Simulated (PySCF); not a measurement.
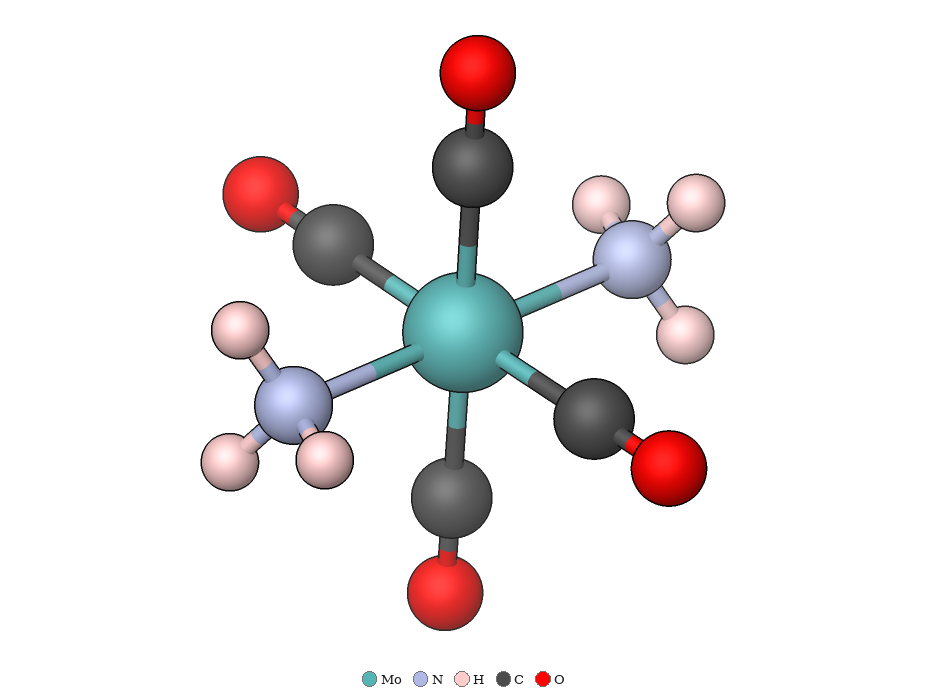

The species is neutral and a spin singlet. The computed structure is the end point of a PBE0-D3(BJ)/def2-SVP optimisation. No frequency run is at hand to confirm it as a minimum.

**What is the coordination number of the metal, and which atoms bind to it?**

Mo binds 6 atoms: 2 N at 2.29 Å, 4 C at 2.02 Å. The arrangement is octahedral.

**What are the formal oxidation state of the metal and its number of d electrons?**

Mo(0), d⁶, counting the ligands as closed-shell ions or neutral donors.

Time and hardware: the PBE0-D3(BJ)/def2-SVP geometry optimisation behind this (17 atoms in its input) took 9.5 min of wall time on one thread of Intel Xeon at 2.5 GHz, with a peak memory of 0.95 GiB. The host was shared with other jobs.
